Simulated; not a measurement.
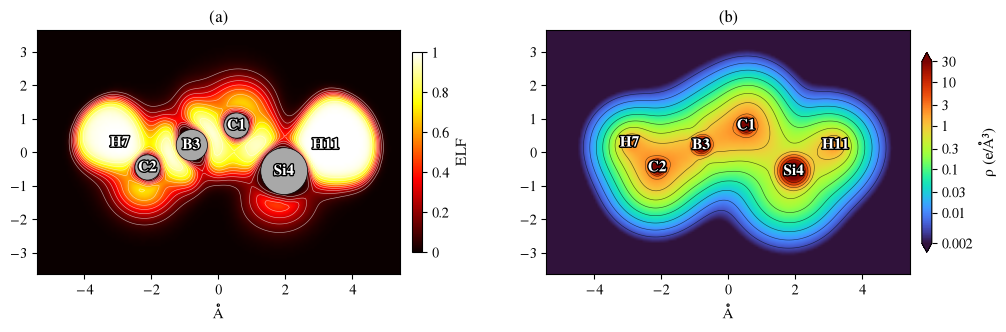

*C$_{2}$H$_{8}$BSi (SMILES C[B+]C[SiH3]) (charge +1). (a) ELF; (b) total electron density on the plane of atoms B3, C2 and H7. Grey discs cover the atomic cores in the ELF map.*

Geometry: r2SCAN-D4/def2-SVP.

Computed with isolated molecule in a Gaussian basis; Kohn-Sham density functional theory, functional PBE0.

```tsv
atom	x (Å)	y (Å)	z (Å)
C	-1.3431	0.4488	1.3023
C	1.1655	0.9135	-0.1528
B	-0.1095	0.7154	0.5775
Si	-1.5181	-1.4434	1.8263
H	-2.2212	0.7032	0.6744
H	-1.3838	1.0562	2.2293
H	1.2901	1.9661	-0.4664
H	2.0213	0.6348	0.4918
H	1.1940	0.2716	-1.0541
H	-1.5004	-2.2307	0.5684
H	-2.8147	-1.5061	2.5409
H	-0.3528	-1.7485	2.6934
```

Question: Interpret the plot.

Answer:
- Atoms in the plane: C, B, Si and H.
- C–B (1.46 Å): ρ at the midpoint is about 1.7 e/Å³; the ELF peaks at about 0.95 between the atoms, as expected for a covalent bond.
- C–Si (1.97 Å): the density is about 0.74 e/Å³ at the midpoint; the ELF peaks at about 0.95 between the atoms, as expected for a covalent bond.
- C–H (1.11 Å): ρ at the midpoint is about 1.9 e/Å³; the ELF climbs to about 1 towards the hydrogen, as it does in any bond to H; a covalent bond by its length.
- Si–H (1.48 Å): ρ is about 0.84 e/Å³ halfway; the ELF climbs to about 1 towards the hydrogen.

The run behind this (12 atoms in its input) took 6.3 s (wall time) on 2 threads of Arm Neoverse V2. Launch command: `dft run input.yaml --threads 2 --pin off --max-ram 4350MiB --events-out events.jsonl --progress --plain --runs-dir runs`. The host was shared, so the time is rough. The program was a development build.
